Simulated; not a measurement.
BH3PSi (charge +1)

```yaml
atoms:
  - { symbol: B, position_ang: [-0.2363, 0.1622, 0.2697] }
  - { symbol: P, position_ang: [1.1683, -0.4155, -0.6783] }
  - { symbol: Si, position_ang: [1.7316, 1.5111, 0.1066] }
  - { symbol: H, position_ang: [1.1668, -1.2228, -1.8282] }
  - { symbol: H, position_ang: [-1.3731, -0.0650, 0.5012] }
  - { symbol: H, position_ang: [0.1899, 1.1282, 0.9922] }
```

Geometry: PBE0-D4/def2-TZVP.

The calculation used an electronic-structure code, isolated molecule in a Gaussian basis; Kohn-Sham density functional theory, functional PBE0.

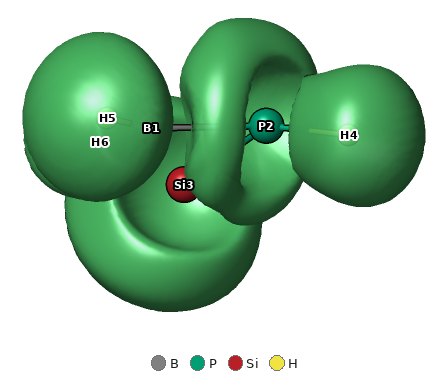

Figure 1. Isosurface of the ELF at 0.75 (green), seen from one side. Core shells and regions of very low density are left out.

Question: Describe the localisation domains.

Answer: The ELF exceeds this value in three regions around hydrogen nuclei, one region on P in which the atom's valence shell and bonds are merged and one lobe on Si, pointing away from the bonds (lone pairs). Profiles from the grid: B–P (1.79 Å): the ELF peaks at about 0.90 between the atoms (localised, covalent bonding). Si–P (2.16 Å): the ELF peaks at about 0.85 between the atoms (a shared electron pair).

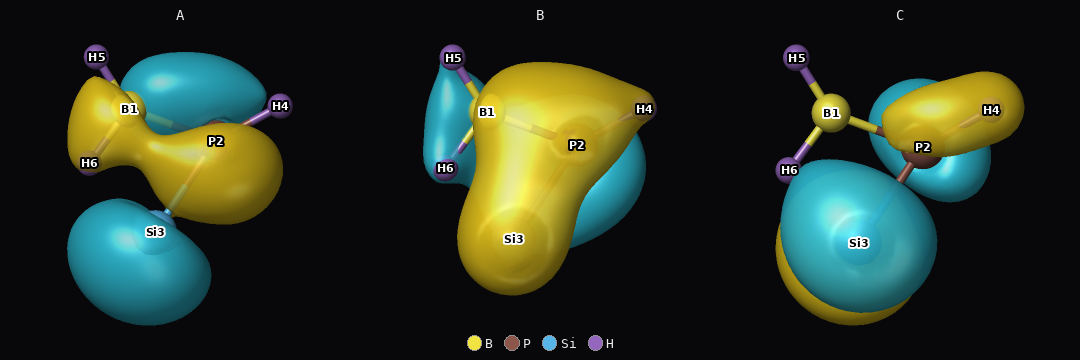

Figure 2. Three frontier orbitals at ±0.1 Å⁻³ᐟ² (yellow and cyan are the two phases), in no order.

Question: Order the three orbitals by energy and name them.

Answer: B is the HOMO−1 (−14.05 eV). By Hirshfeld shares it lies mainly on P2 (about 55 %), Si3 (about 25 %) and B1 (about 20 %). A is the HOMO (−13.48 eV). By Hirshfeld shares it lies mainly on Si3 (about 50 %), P2 (about 35 %) and B1 (about 10 %). C is the LUMO (−8.43 eV). It lies mainly on Si3 (about 65 %) and P2 (about 25 %).

Question: What is the HOMO–LUMO gap?

Answer: 5.05 eV between the orbital energies.

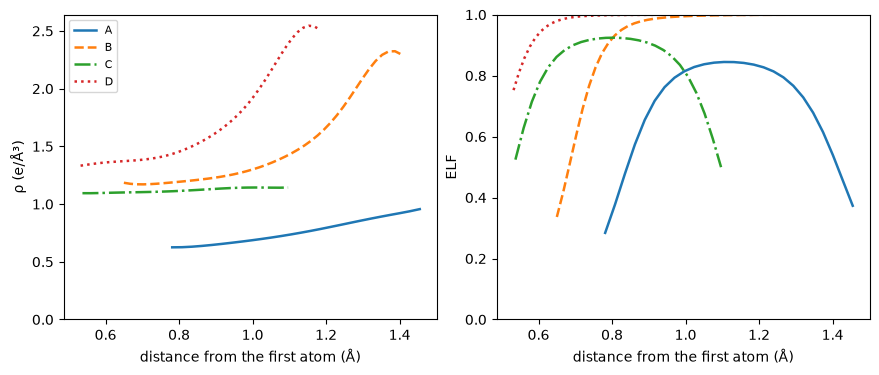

Figure 3. Electron density and ELF along straight lines between neighbouring atoms. The curves leave out the atomic cores.

Question: Which curve belongs to which contact (B–H, B–P, P–H and Si–P)? The first atom named is at distance zero.

Answer: Curve A: Si–P (2.16 Å): ρ at the midpoint is about 0.72 e/Å³; the ELF peaks at about 0.85 between the atoms: a covalent bond. Curve B: P–H (1.41 Å): ρ is about 1.2 e/Å³ halfway; the ELF climbs to about 1 towards the hydrogen, as it does in any bond to H. Curve C: B–P (1.79 Å): ρ at the midpoint is about 1.1 e/Å³; the ELF peaks at about 0.90 between the atoms; a covalent bond. Curve D: B–H (1.18 Å): the density is about 1.4 e/Å³ at the midpoint; the ELF climbs to about 1 towards the hydrogen; an ordinary covalent bond to hydrogen.

The run behind this (6 atoms in its input) took 2.1 s of wall time on 2 threads of Intel Xeon Platinum 8375C (Ice Lake). Command: `dft run input.yaml --threads 2 --pin off --max-ram 4350MiB --events-out events.jsonl --progress --plain --runs-dir runs`. The host was shared, so the time is rough. The program was a development build.
